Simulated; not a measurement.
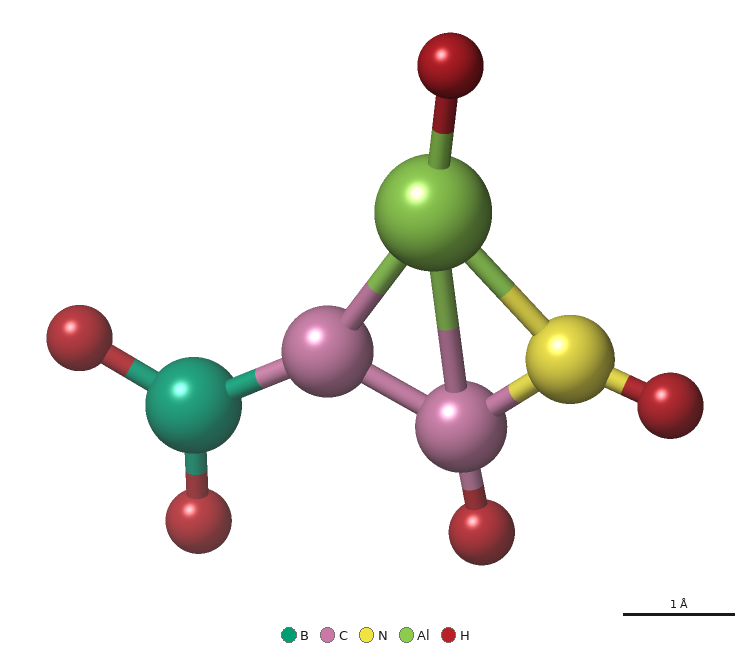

The picture shows the input geometry.

The calculation was set up as follows.

```yaml
crystal:
  periodic: [false, false, false]
  atoms:
    - {symbol: B, position_ang: [-1.252953, 0.576705, -1.418728]}
    - {symbol: C, position_ang: [-0.143840, 0.242758, -0.478825]}
    - {symbol: C, position_ang: [-0.314965, -0.471342, 0.702286]}
    - {symbol: N, position_ang: [0.820923, -0.673500, 1.422806]}
    - {symbol: Al, position_ang: [1.688532, 0.264922, 0.080548]}
    - {symbol: H, position_ang: [-2.375732, 0.216992, -1.161741]}
    - {symbol: H, position_ang: [-1.076156, 1.195375, -2.432568]}
    - {symbol: H, position_ang: [-1.273045, -0.859195, 1.061672]}
    - {symbol: H, position_ang: [0.791983, -1.179364, 2.289737]}
    - {symbol: H, position_ang: [3.218352, 0.635547, -0.062188]}
basis:
  gaussian: {orbitals: def2-SVP}
hamiltonian: {xc: {name: BLYP}}
md: {timestep: 0.5 fs, n_steps: 30, ensemble: nvt_nose_hoover, temperature: 700, initial_velocities: maxwell_boltzmann, seed: 54}
```

Command:

```sh
dft run in.yaml --threads 2 --pin off --events-out ev --progress --plain --max-ram 4352MiB
```

Result (its end):

```
mean field -10910.14428486 eV, -400.9404073072 hartree, gradient 1.6e-5 eV, S^2 0.000000; 1 other end points of the search recorded, 0 dependent functions left out
the calculation of the forces begins
reference -10910.14466504 eV, -400.9404212787 hartree; 21, 21 occupied and 78, 78 virtual orbitals, 1125 factors
md step    30: t =    15.00 fs  T =   423.5 K  F+E_penalty+E_count = -10910.14428486 eV  E_kin = 0.437907 eV  conserved = -10909.71010235 eV  (32 SCF iters)
Total energy: -10910.14466504 eV, -400.9404212787 hartree
Atom 0 at    -1.292835     0.572124    -1.436195 Å, force     1.082723    -0.468349     1.357259 eV/Å
Atom 1 at    -0.116390     0.241475    -0.478960 Å, force    -1.823208     0.104212    -0.583864 eV/Å
Atom 2 at    -0.341028    -0.460447     0.727437 Å, force     0.464159    -0.232089     0.747988 eV/Å
Atom 3 at     0.808522    -0.754654     1.471006 Å, force    -1.471025    -0.237247     0.216496 eV/Å
Atom 4 at     1.717508     0.300838     0.044069 Å, force     0.885767    -0.327247     0.911028 eV/Å
Atom 5 at    -2.467674     0.461986    -1.111939 Å, force     0.147660    -0.118110     0.049912 eV/Å
Atom 6 at    -0.996347     0.906727    -2.514065 Å, force    -0.018917     0.554437    -1.232917 eV/Å
Atom 7 at    -1.384511    -0.774087     1.077586 Å, force     0.949753     0.201076    -0.176876 eV/Å
Atom 8 at     0.611870    -1.272200     2.379747 Å, force     0.744313     0.797696    -1.212726 eV/Å
Atom 9 at     3.329969     0.787854     0.059506 Å, force    -0.961226    -0.274380    -0.076300 eV/Å
Dipole moment:     0.435100    -0.210922     0.534185 e Å
```

The run converged.

The calculation behind this (10 atoms in its input) needed 45 s of wall time on 2 threads of Arm Neoverse V2. The host was shared with other jobs. The program was a development build.
